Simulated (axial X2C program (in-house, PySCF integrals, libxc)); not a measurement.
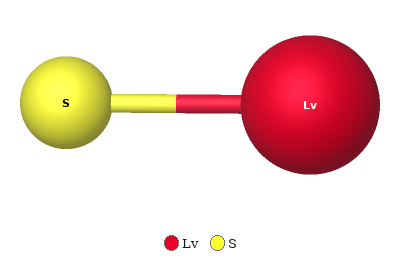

The molecule at the reference distance of 2.603 Å.

**LvS⁺: relativistic diatomic calculation**

System: LvS⁺, single determinant with Ω = 1/2. The distance is the PBE0 minimum at charge 1.
Method: expectation values, HF and Kohn-Sham, two-component X2C with atomic mean-field Coulomb and Gaunt terms, Lv dyall-cv3z, S dyall-av3z (cores contracted) (axial X2C program (in-house, PySCF integrals, libxc)).

Input file:
```
{"zs": [116, 16], "q": 1, "bas": ["dyall-cv3z", "dyall-av3z"], "r0": 2.69, "levels": ["PBE0", "HF", "LDA", "PBE", "r2SCAN"], "nst": 3}
```

The line is the task of a batch: nuclear charges, charge, bases, the levels to run, a first guess of the distance and further settings. This report covers the levels named above. The log is that of the reference distance, started from orbitals converged before.

Hardware: 1 thread of Arm Neoverse N1, 16 GiB of memory available, shared host.

Launched within a batch (the task file carries these settings):
```bash
python <driver script> task.json out
```

The program's output:
```
two-component X2C + atomic mean field  PBE0
basis functions 244  fitting functions 1217  grid points 5082
iter        total energy     max residual
   1     -52524.992462799     6.10e-06
   2     -52524.992462799     7.94e-06
converged
one-electron -70928.28171156  Coulomb 18902.33921749  exact exchange -196.53025166  xc functional -608.75290917  nuclear repulsion 377.31575239  atomic mean-field constant -71.08256029
```

Expectation values by level of theory:

| quantity | PBE0 | HF | LDA | PBE | r2SCAN |
| --- | --- | --- | --- | --- | --- |
| effective field for an electron dipole moment (GV/cm) | 68.6 | 1.66 | 87.6 | 84.8 | 80.9 |
| field gradient at the first nucleus (a.u.) | 17.5 | 18.9 | 15.6 | 16.6 | 19.8 |
| field gradient at the second nucleus (a.u.) | −0.229 | 0.0496 | −0.229 | −0.304 | −0.496 |
| A∥/gI, first nucleus (MHz) | 3160 | −36.2 | 4720 | 4570 | 4260 |
| A∥/gI, second nucleus (MHz) | 835 | 609 | 864 | 855 | 735 |

Each column comes from one determinant, in a basis with contracted cores. The levels disagree widely: the effective field runs from 1.66 to 87.6 GV/cm, A∥/gI at the first nucleus runs from −36.2 to 4720 MHz and the field gradient at the second nucleus runs from −0.496 to 0.0496 a.u. They may not all have settled in the same state, and these values aren't reliable properties of the molecule.

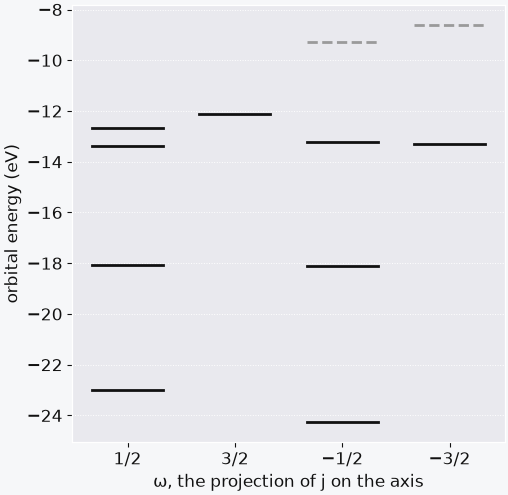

Orbital energies (PBE0) near the frontier at 2.60 Å, filled (solid) and empty (dashed). The highest filled spinor (3/2; 78 % S p, 18 % Lv p) lies at −12.12 eV, the lowest empty one (−1/2; 92 % S p, 4 % Lv d) at −9.28 eV.

Key numbers:

```
   quantity                                            value
    outcome  converged; the levels of theory disagree widely
  wall time                                            8.4 s
peak memory                                          0.5 GiB
```
